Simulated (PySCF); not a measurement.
## Electronic structure of C8H7Si (SMILES C#Cc1ccc([SiH2])cc1) (doublet) in real space

The calculation's input:

```
{"job": {"kind": "epr", "basis": "pcH-1"}, "charge": 0, "multiplicity": 2}
C     -3.945109     0.368787    -0.238362
C     -2.750193     0.256662    -0.165490
C     -1.349458     0.126166    -0.081597
C     -0.666937     0.504107     1.082585
C      0.696693     0.376663     1.162495
C      1.450996    -0.133606     0.086314
Si     3.269487    -0.303626     0.195322
C      0.748219    -0.508999    -1.076829
C     -0.615443    -0.384309    -1.160753
H     -4.987795     0.463097    -0.300229
H     -1.230211     0.895507     1.918169
H      1.207547     0.671987     2.069171
H      3.974790     0.088302     1.398368
H      4.028028    -0.829454    -0.921142
H      1.300061    -0.904053    -1.919113
H     -1.138273    -0.678287    -2.060321
```

Launched as:

```sh
OMP_NUM_THREADS=1 python probes_run.py task.json out
```

Geometry: GFN2-xTB.

Computed with UKS B3LYP, pcH-1 on C H Si, non-relativistic, mean-field spin-orbit, GIAO in PySCF.

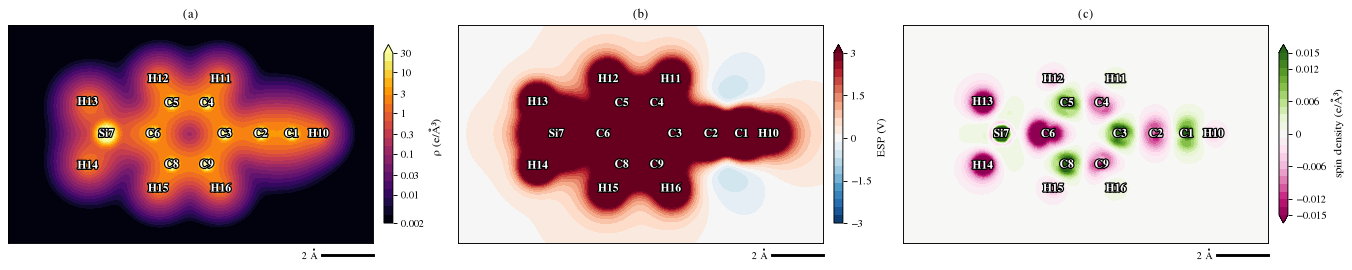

Figure 1. (a) electron density; (b) molecular electrostatic potential; (c) spin density (α minus β) on the molecular plane.

What does the map show?

The section cuts through C, Si and H sites. C–C (1.20 Å): ρ at the midpoint is about 2.8 e/Å³. C–Si (1.83 Å): the density is about 1 e/Å³ at the midpoint. C–H (1.05 Å): ρ at the midpoint is about 2.2 e/Å³. C–C (1.37 Å): ρ is about 2.2 e/Å³ halfway. Si–H (1.45 Å): the density is about 0.82 e/Å³ at the midpoint. The unpaired spin (1 electron) lies mostly on Si7 (about 0.7), C3 (about 0.1), C5 (about 0.1) and C8 (about 0.1), in electrons by Hirshfeld's partition. In this plane, outside the dense part of the molecule, the potential is most negative (−0.7 V) near C1.

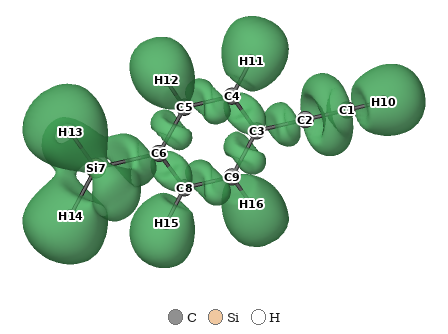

Figure 2. Isosurface of the electron localisation function at 0.75 (green), seen at a tilt. Only the valence region is drawn (cores and ρ < 0.01 e/Å³ removed).

What do the ELF domains correspond to?

At this value the surface marks out eight regions between bonded C–C atoms (shared pairs), five regions around hydrogen nuclei and one joined region spread over several atoms (H, Si), in which their bonds and any lone pairs are merged. Along the contacts the grid gives the following. C–C (1.20 Å): the ELF peaks at about 0.85 between the atoms: a multiple bond. C–Si (1.83 Å): the ELF peaks at about 0.95 between the atoms, as expected for a shared electron pair.

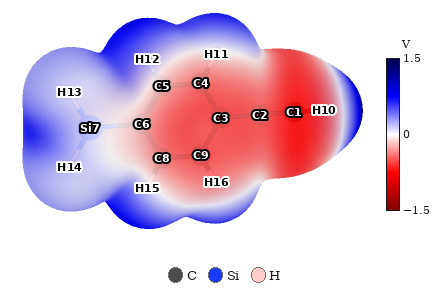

Figure 3. The molecular electrostatic potential painted on the density surface at 0.001 e/bohr³, seen at a tilt; red is negative and blue positive.

Describe the electrostatic potential map.

The most negative region (about −0.7 V) lies over C1 and C2, the most positive (about +1.2 V) over H10.

Timing: the PySCF run behind this (16 atoms in its input) took 1.9 min of wall time on one thread of Arm Neoverse V1, with a peak memory of 1.1 GiB. The host was shared with other jobs.
